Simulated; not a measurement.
```sh
dft run in.yaml --threads 2 --pin off --events-out ev --progress --plain --max-ram 4352MiB
```

```yaml
crystal:
  periodic: [false, false, false]
  atoms:
    - {symbol: O, position_ang: [0.197502, 0.094558, 0.078357]}
    - {symbol: C, position_ang: [-0.652513, -0.901956, -0.055376]}
    - {symbol: Se, position_ang: [1.958092, 0.222485, 1.025204]}
    - {symbol: H, position_ang: [-1.473566, -0.464392, -0.668553]}
    - {symbol: H, position_ang: [0.023898, 0.967360, -0.321216]}
basis:
  gaussian: {orbitals: def2-TZVPP}
hamiltonian: {xc: {name: B3LYP}, dispersion: d4}
```

Work out the structure from the coordinates.

The molecule is CH2OSe. The point group is Cs. All atoms lie on one plane. Coordination: 1 O trigonal planar; 1 C bent.

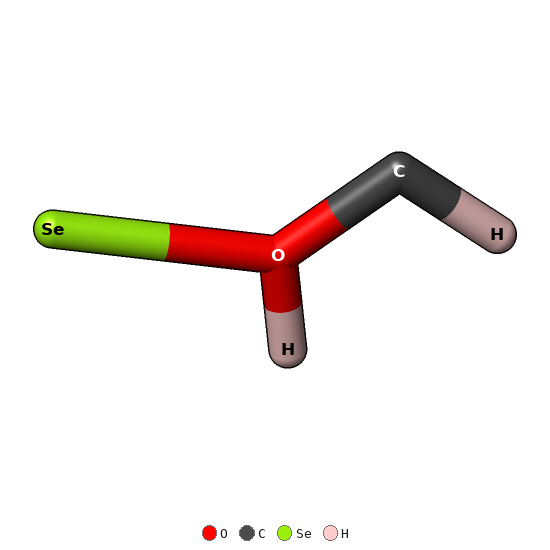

The B3LYP-D4/def2-TZVPP run behind this (5 atoms in its input) needed 1.7 s on 2 threads of Arm Neoverse V2. The host was shared with other jobs. The program was a development build.
